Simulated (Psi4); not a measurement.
# UBLYP/aug-cc-pVDZ run of C3H2N (SMILES C#C[C]=N)

Aim: the energy change on altering one bond length of C3H2N at UBLYP/aug-cc-pVDZ, from 2 runs. Input form: a Python script.

The calculation is run with Psi4 1.11.

## Step 1: The system as given

The species is C3H2N (6 atoms), typed as a doublet with charge 0. As SMILES, `C#C[C]=N`. The shape is that of a GFN2-xTB optimisation.

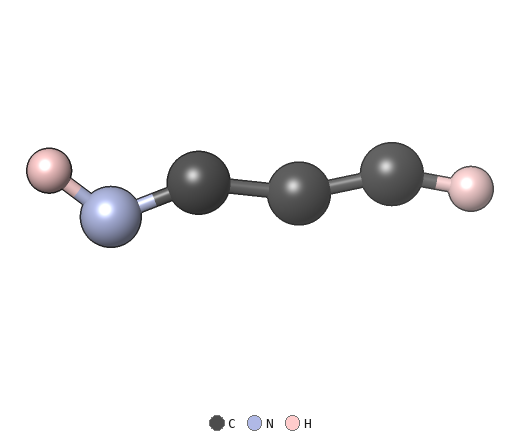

Viewed from a chosen angle; carbon dark grey, nitrogen light blue, hydrogen pink.

## Step 2: Energy and forces at UBLYP/aug-cc-pVDZ

Input file c3h2n.py:

```python
import psi4

psi4.set_memory(1600000000)
psi4.set_num_threads(1)
psi4.core.set_output_file('run.log', False)

m = psi4.geometry("""
0 2
C      1.528910     0.134890    -0.963860
C      0.565090     0.019690    -0.201230
C     -0.667520    -0.028160     0.262280
N     -1.483520    -0.174770     1.162930
H      2.538190     0.156530    -1.256720
H     -2.481150    -0.108170     0.996590
symmetry c1
no_reorient
no_com
""")

psi4.set_options({
    'basis': 'aug-cc-pVDZ',
    'reference': 'uks',
    'puream': True,
    'e_convergence': 1e-09,
    'd_convergence': 1e-08,
    'scf_type': 'pk',
    'dft_radial_points': 99,
    'dft_spherical_points': 590,
    'maxiter': 200,
})

e_tot, wfn = psi4.gradient("BLYP", return_wfn=True)
psi4.oeprop(wfn, "WIBERG_LOWDIN_INDICES", "MAYER_INDICES", "QUADRUPOLE", title="BLYP")
print('gradient / Eh bohr^-1')
print(e_tot.np.round(6))
print(f'energy = {wfn.energy():.10f} Eh')
```

On the command line:

```bash
python c3h2n.py
```

run.log, cut to the lines that bear on the results:

```text
[...]
  Running in c1 symmetry.
[...]
  Nuclear repulsion =   83.780191782214857
[...]
  Multiplicity = 2
[...]
  Nalpha       = 14
  Nbeta        = 13
[...]
   @UKS iter   1:  -169.67313755879510   -2.07419e-01   7.74901e-03 ADIIS/DIIS
[...]
   @UKS iter  13:  -170.09809444771614   -1.12988e-09   7.13253e-08 DIIS
[...]
   @S^2 Observed:                7.570110217E-01
[...]
```

Standard output:

```text
gradient / Eh bohr^-1
[[-0.012267 -0.002725  0.016299]
 [ 0.002121  0.001053 -0.005757]
 [ 0.007636 -0.002398  0.010873]
 [ 0.010784  0.005935 -0.032442]
 [-0.021684 -0.00048   0.006251]
 [ 0.013411 -0.001385  0.004774]]
energy = -170.0980944478 Eh
```

Run time: 32 s. Hardware: 1 thread of Intel Xeon 6975P-C (Granite Rapids), shared host; peak memory 0.55 GiB.

## Step 3: The distorted shape

Input file c3h2n.xyz:

```xyz
6
C3H2N
C      1.818085     0.169453    -1.192672
C      0.565090     0.019690    -0.201230
C     -0.667520    -0.028160     0.262280
N     -1.483520    -0.174770     1.162930
H      2.827365     0.191093    -1.485532
H     -2.481150    -0.108170     0.996590
```

Input file c3h2n.py:

```python
import psi4

psi4.set_memory(1600000000)
psi4.set_num_threads(1)
psi4.core.set_output_file('run.log', False)

with open('c3h2n.xyz') as f:
    atoms = ''.join(f.readlines()[2:])
molecule = psi4.geometry('0 2\n' + atoms + 'symmetry c1\nno_reorient\nno_com')

psi4.set_options({
    'basis': 'aug-cc-pVDZ',
    'reference': 'uks',
    'puream': True,
    'e_convergence': 1e-09,
    'd_convergence': 1e-08,
    'scf_type': 'pk',
    'dft_radial_points': 99,
    'dft_spherical_points': 590,
    'maxiter': 200,
})

E, wfn = psi4.gradient('blyp', molecule=molecule, return_wfn=True)
print('gradient / Eh bohr^-1')
print(E.np.round(6))
print(f'energy = {wfn.energy():.10f} Eh')
for k, v in sorted(psi4.core.scalar_variables().items()):
    print(f'{k:45s} {v:18.10f}')
```

On the command line:

```bash
python c3h2n.py
```

run.log, cut to the lines that bear on the results:

```text
[...]
  Running in c1 symmetry.
[...]
  Nuclear repulsion =   78.317277117101057
[...]
  Multiplicity = 2
[...]
  Nalpha       = 14
  Nbeta        = 13
[...]
   @UKS iter   3:  -169.64281713650041   -4.44483e+00   5.87019e-03 ADIIS/DIIS
[...]
   @UKS iter  18:  -170.01049144594120   -1.84741e-12   9.71642e-09 DIIS
[...]
   @S^2 Expected:                7.500000000E-01
[...]
    Number of basis functions: 110
[...]
  -Total Gradient:
     Atom            X                  Y                   Z
    ------   -----------------  -----------------  -----------------
       1        0.190768299377     0.013056970440    -0.100911025045
       2       -0.149730677871    -0.015449285836     0.106059138155
       3       -0.045078536933    -0.003686072990     0.026737886076
       4        0.024130347801     0.005130430433    -0.030624984293
       5       -0.032339355682     0.002151183014    -0.005291143748
       6        0.012251895853    -0.001203207225     0.004029549274
[...]
```

On the terminal:

```text
gradient / Eh bohr^-1
[[ 0.190768  0.013057 -0.100911]
 [-0.149731 -0.015449  0.106059]
 [-0.045079 -0.003686  0.026738]
 [ 0.02413   0.00513  -0.030625]
 [-0.032339  0.002151 -0.005291]
 [ 0.012252 -0.001203  0.00403 ]]
energy = -170.0104914459 Eh
CURRENT ENERGY                                   -170.0104914459
CURRENT REFERENCE ENERGY                         -170.0104914459
DD SOLVATION ENERGY                                 0.0000000000
DFT FUNCTIONAL TOTAL ENERGY                      -170.0104914459
DFT TOTAL ENERGY                                 -170.0104914459
DFT VV10 ENERGY                                     0.0000000000
DFT XC ENERGY                                     -23.5621085427
GRID ELECTRONS ALPHA                               14.0000000842
GRID ELECTRONS BETA                                13.0000001011
GRID ELECTRONS TOTAL                               27.0000001853
NUCLEAR REPULSION ENERGY                           78.3172771171
ONE-ELECTRON ENERGY                              -382.7406866859
PCM POLARIZATION ENERGY                             0.0000000000
PE ENERGY                                           0.0000000000
SCF ITERATION ENERGY                             -170.0104914459
SCF ITERATIONS                                     18.0000000000
SCF TOTAL ENERGY                                 -170.0104914459
TWO-ELECTRON ENERGY                               157.9750266656
XC GRID RADIAL POINTS                              99.0000000000
XC GRID SPHERICAL POINTS                          590.0000000000
XC GRID TOTAL POINTS                           339868.0000000000
```

Run time: 35 s. Hardware: 1 thread of Intel Xeon 6975P-C (Granite Rapids), shared host; peak memory 0.54 GiB.

## Step 4: Summary of results

Level: UBLYP/aug-cc-pVDZ.

| quantity | value |
| --- | --- |
| first shape: total energy | -170.09809 Eh |
| first shape: dipole moment | 0.73 D |
| first shape: HOMO energy (highest over α and β) | -4.14 eV |
| first shape: LUMO energy (lowest over α and β) | -3.10 eV |
| first shape: ⟨S²⟩ | 0.757 |
| first shape: largest force on an atom | 1.784 eV/Å |
| distorted shape: total energy | -170.01049 Eh |
| distorted shape: dipole moment | 0.86 D |
| distorted shape: HOMO energy (highest over α and β) | -4.87 eV |
| distorted shape: LUMO energy (lowest over α and β) | -3.85 eV |
| distorted shape: ⟨S²⟩ | 0.805 |
| distorted shape: largest force on an atom | 11.118 eV/Å |
| energy change with the C1–C2 bond stretched from 1.234 to 1.605 Å | 2.384 eV |

**Reading.** With the C1–C2 bond stretched from 1.234 to 1.605 Å the energy rises by 2.38 eV (55 kcal/mol). The first shape isn't relaxed at this level, so the change isn't measured from a minimum. The largest force (first shape) is 1.78 eV/Å: the shape isn't a stationary point for this species at this level.
